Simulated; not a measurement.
# AlH₂···CF₃ (AlH2(CF3)) (charge +1, doublet): what the fields show

Input file:

```
crystal:
  periodic: [false, false, false]
  atoms:
    - {symbol: Al, position_ang: [0.714490, 1.234108, -0.003565]}
    - {symbol: H, position_ang: [2.208084, 0.725634, -0.004837]}
    - {symbol: H, position_ang: [-0.459361, 2.286532, -0.068899]}
    - {symbol: C, position_ang: [-0.497782, -0.852096, 0.046575]}
    - {symbol: F, position_ang: [0.225279, -1.706936, 0.718098]}
    - {symbol: F, position_ang: [-0.518703, -1.069682, -1.253051]}
    - {symbol: F, position_ang: [-1.671996, -0.617561, 0.565688]}
basis:
  gaussian: {orbitals: def2-TZVP, initial_orbitals: start.molden}
total_charge: 1
magnetization: {spin_polarized: true, initial_magnetization: 1}
hamiltonian: {xc: pbe0, dispersion: d4}
scf: {omitted_lower_state_checks: [starts]}
output: {orbitals: {seedname: orbitals}}
```

Run with:

```sh
dft run in.yaml --threads 4 --pin off --events-out ev --progress --plain --max-ram 3916MiB
```

Geometry: PBE-D4/def2-SVP.

The calculation used UKS PBE0-D4/def2-TZVP.

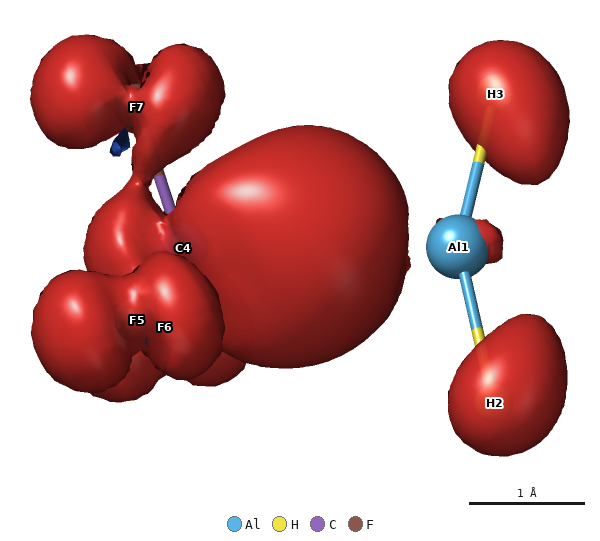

Figure 1. Isosurfaces of the spin density at +0.015 (red) and −0.015 e/Å³ (blue), seen at a tilt.

> Where is the unpaired spin?

The unpaired spin (1 electron) lies mostly on C4 (about 0.4), Al1 (about 0.2), F6 (about 0.1), F5 (about 0.1) and F7 (about 0.1), in electrons by Hirshfeld's partition.

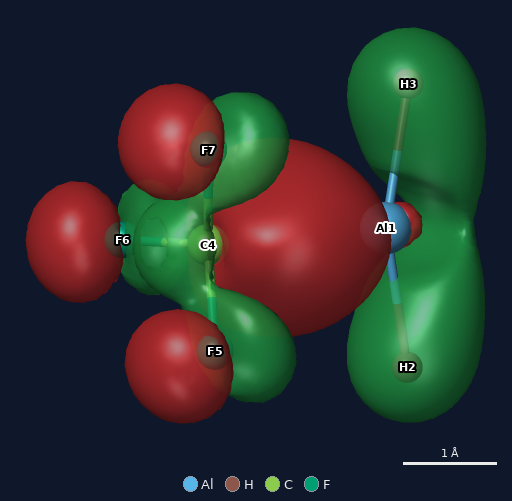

Figure 2. The HOMO (α) at ±0.1 Å⁻³ᐟ² (green and red are the two phases), seen at an oblique angle.

> What is the character of this orbital?

It lies mainly on C4 (about 35 %), Al1 (about 20 %), F5 (about 15 %), F7 (about 15 %) and F6 (about 15 %). Its energy is −14.52 eV.

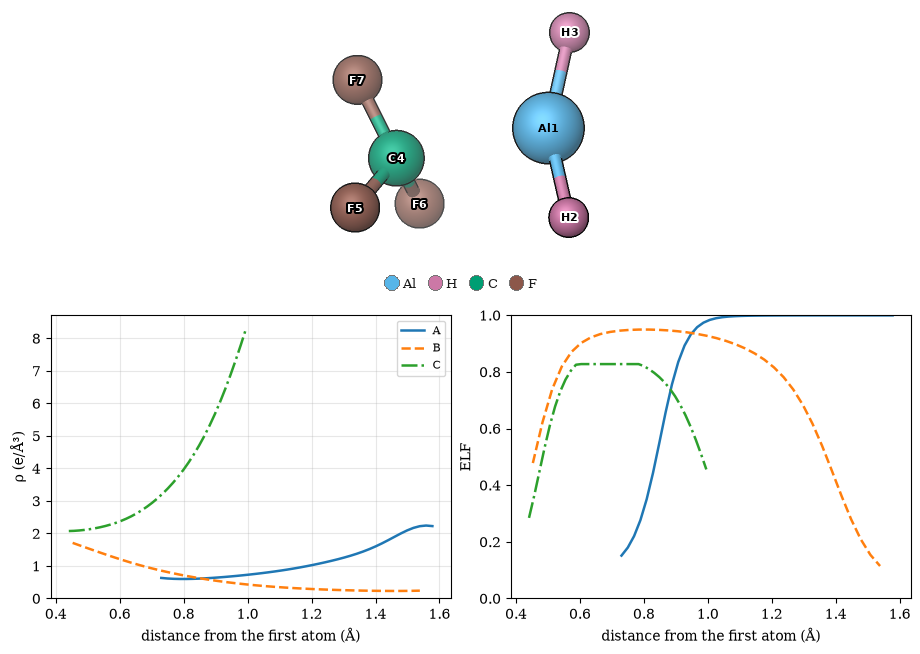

Figure 3. Total electron density and ELF along straight lines between neighbouring atoms. The curves leave out the atomic cores. The structure is drawn too.

> Which curve belongs to which contact (Al–H, C–Al and C–F)? The first atom named is at distance zero.

Curve A: Al–H (1.58 Å): ρ at the midpoint is about 0.6 e/Å³; the ELF climbs to about 1 towards the hydrogen. Curve B: C4···Al1 (2.41 Å): the density falls to about 0.23 e/Å³ on the way; the ELF peaks at about 0.95 in the valence shell of C, 0.8 Å from its nucleus, and is about 0.80 at the midpoint. Curve C: C–F (1.31 Å): ρ is about 2.6 e/Å³ halfway; the ELF peaks at about 0.85 between the atoms; a shared but strongly polarised pair.

Time and hardware: the PBE0-D4/def2-TZVP single point behind this (7 atoms in its input) took 3.1 s of wall time on 4 threads of Intel Xeon Platinum 8259CL. The host was shared with other jobs. The program was a development build.
